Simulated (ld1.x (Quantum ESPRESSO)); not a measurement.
Pseudopotential generation for Fr

Francium (Fr, Z = 87), core [Xe] 4f14 5d10, reference valence 6s2 6p6 7s1 7p0, valence charge 9. Level asked for: ultrasoft potential, PBE, scalar-relativistic, made with ld1.x (Quantum ESPRESSO) 7.5.

**Input file**
```
 &input
   title='Fr', zed=87., rel=1, dft='PBE', iswitch=3,
   config='[Rn] 6d-2 7s1 7p0',
   nld=3, rlderiv=4.45, eminld=-4.0, emaxld=5.0, deld=0.02
 /
 &inputp
   pseudotype=3, tm=.true., lloc=-1, rcloc=4.00,
   nlcc=.false.,
   which_augfun='PSQ', rmatch_augfun_nc=.true.,
   file_pseudopw='Fr.UPF', file_wfcaegen='ae.wfc', file_wfcncgen='nc.wfc', file_beta='beta', file_chi='chi', file_wfcusgen='us.wfc'
 /
6
6S  1  0   2.00   0.00  2.45  3.00  0.0
7S  2  0   1.00   0.00  2.45  3.00  0.0
6P  2  1   6.00   0.00  3.45  4.10  0.0
7P  3  1   0.00   0.00  3.45  4.10  0.0
6D  3  2  -2.00   0.15  2.70  3.65  0.0
6D  3  2  -2.00   2.95  2.70  3.65  0.0
 &test
   configts(1)='6s2 6p6 7s1 7p0'
 /
```

Hardware: 1 CPU thread, shared host.

Launched with:
```bash
ld1.x < Fr.in > Fr.out
```

**Output**
```
     Program LD1 v.7.5
     --------------------------- All-electron run ----------------------------

     Fr
     scalar relativistic calculation

     atomic number is 87.00
     dft =PBE   lsd =0 sic =0 latt =0  beta=0.20 tr2=1.0E-14
     Exchange-correlation= PBE
                           (   1   4   3   4   0   0   0)
     mesh =1287 r(mesh) = 100.39294 a.u. xmin = -7.00 dx = 0.01250
     1 Ry =  13.60569312 eV, c = 137.03599908

     n l     nl                  e(Ry)          e(Ha)          e(eV)
     1 0     1S 1( 2.00)     -7454.2557     -3727.1278   -101420.3152
     2 0     2S 1( 2.00)     -1363.6448      -681.8224    -18553.3321
     2 1     2P 1( 6.00)     -1152.1225      -576.0612    -15675.4247
     3 0     3S 1( 2.00)      -336.3703      -168.1851     -4576.5508
     3 1     3P 1( 6.00)      -276.7859      -138.3930     -3765.8646
     4 0     4S 1( 2.00)       -81.3830       -40.6915     -1107.2723
     4 1     4P 1( 6.00)       -61.8903       -30.9452      -842.0611
     3 2     3D 1(10.00)      -220.7715      -110.3858     -3003.7498
     5 0     5S 1( 2.00)       -16.3009        -8.1504      -221.7846
     5 1     5P 1( 6.00)       -10.5502        -5.2751      -143.5433
     4 2     4D 1(10.00)       -40.8189       -20.4095      -555.3701
     6 0     6S 1( 2.00)        -2.0914        -1.0457       -28.4553
     5 2     5D 1(10.00)        -4.2350        -2.1175       -57.6198
     4 3     4F 1(14.00)       -17.9464        -8.9732      -244.1736
     6 1     6P 1( 6.00)        -0.8972        -0.4486       -12.2075
     7 0     7S 1( 1.00)        -0.1594        -0.0797        -2.1693
     7 1     7P 1( 0.00)        -0.0445        -0.0223        -0.6055

     final scf error:  1.7E-15 reached in  26 iterations

     Etot =  -48517.208602 Ry,  -24258.604301 Ha, -660110.251428 eV

     Ekin =   55907.774861 Ry,   27953.887430 Ha,  760664.027947 eV
     Encl = -121919.753412 Ry,  -60959.876706 Ha,-1658802.750553 eV
     Eh   =   18350.519882 Ry,    9175.259941 Ha,  249671.542162 eV
     Exc  =    -855.749933 Ry,    -427.874967 Ha,  -11643.070984 eV

     normalization and overlap integrals

     s(1S/1S) =  1.000000  <r> =   0.0148  <r2> =    0.0003  r(max) =   0.0090
     s(2S/2S) =  1.000000  <r> =   0.0622  <r2> =    0.0046  r(max) =   0.0528
     s(2P/2P) =  1.000000  <r> =   0.0572  <r2> =    0.0040  r(max) =   0.0443
     s(3S/3S) =  1.000000  <r> =   0.1604  <r2> =    0.0295  r(max) =   0.1491
     s(3P/3P) =  1.000000  <r> =   0.1635  <r2> =    0.0310  r(max) =   0.1491
     s(4S/4S) =  1.000000  <r> =   0.3501  <r2> =    0.1382  r(max) =   0.3317
     s(4P/4P) =  1.000000  <r> =   0.3751  <r2> =    0.1597  r(max) =   0.3531
     s(3D/3D) =  1.000000  <r> =   0.1484  <r2> =    0.0258  r(max) =   0.1220
     s(5S/5S) =  1.000000  <r> =   0.7497  <r2> =    0.6284  r(max) =   0.7023
     s(5P/5P) =  1.000000  <r> =   0.8475  <r2> =    0.8070  r(max) =   0.7859
     s(4D/4D) =  1.000000  <r> =   0.3914  <r2> =    0.1764  r(max) =   0.3576
     s(6S/6S) =  1.000000  <r> =   1.7622  <r2> =    3.4830  r(max) =   1.5826
     s(5D/5D) =  1.000000  <r> =   1.0341  <r2> =    1.2213  r(max) =   0.9018
     s(4F/4F) =  1.000000  <r> =   0.3972  <r2> =    0.1863  r(max) =   0.3156
     s(6P/6P) =  1.000000  <r> =   2.2592  <r2> =    5.7989  r(max) =   1.9330
     s(7S/7S) =  1.000000  <r> =   5.5138  <r2> =   34.7146  r(max) =   4.5795
     s(7P/7P) =  1.000000  <r> =   8.5605  <r2> =   84.0923  r(max) =   7.0048

     ------------------------ End of All-electron run ------------------------

     --------------------- Generating US pseudopotential ---------------------

      Generating local potential from pseudized AE potential:
      Matching radius rcloc =   4.0000

      Local pseudo, rcloc= 3.991 Estimated cut-off energy=     1.55 Ry
      Wfc-us  6S rcutus= 3.032  Estimated cut-off energy=     6.13 Ry
      Wfc-us  7S rcutus= 3.032  Estimated cut-off energy=    12.41 Ry
      Wfc-us  6P rcutus= 4.092  Estimated cut-off energy=     5.21 Ry
           1        1288        1287   100.39293952668399

 %%%%%%%%%%%%%%%%%%%%%%%%%%%%%%%%%%%%%%%%%%%%%%%%%%%%%%%%%%%%%%%%%%%%%%%%%%%%%%
     Error in routine compute_chi (1):
     n is too large
 %%%%%%%%%%%%%%%%%%%%%%%%%%%%%%%%%%%%%%%%%%%%%%%%%%%%%%%%%%%%%%%%%%%%%%%%%%%%%%

     stopping ...
```

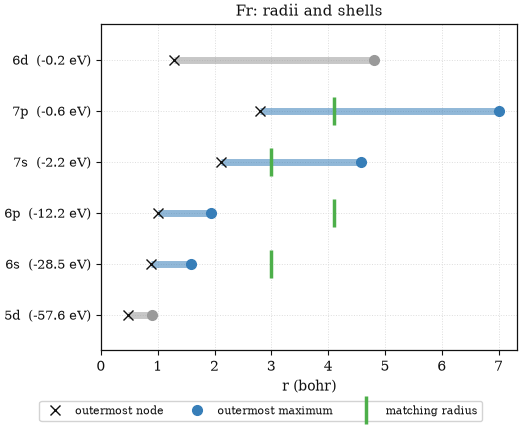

**Figure 1.** Outer shells of the all-electron reference atom: each bar runs from the outermost node (or the nucleus) to the outermost maximum of u(r); the tick is the radius chosen for the pseudo-wave. Shells without a tick have no pseudo-wave of their own. Levels, nodes and maxima are from ld1.x, scalar-relativistic.

- Radii against the shells: 6s: 3.00 bohr, outside the maximum; 6p: 4.10 bohr, outside the maximum; 7s: 3.00 bohr, between node and maximum; 7p: 4.10 bohr, between node and maximum.

**What the run reported**

```tsv
quantity	value
outcome	ended with an error
```

**What went wrong**

The generator stopped with the message “compute_chi: n is too large”. In words: the routine that builds χ = (ε − T − V_loc)φ ran off the radial mesh.

Timing: the calculation behind this lasted 0.15 s of wall time on one thread (processor not recorded).
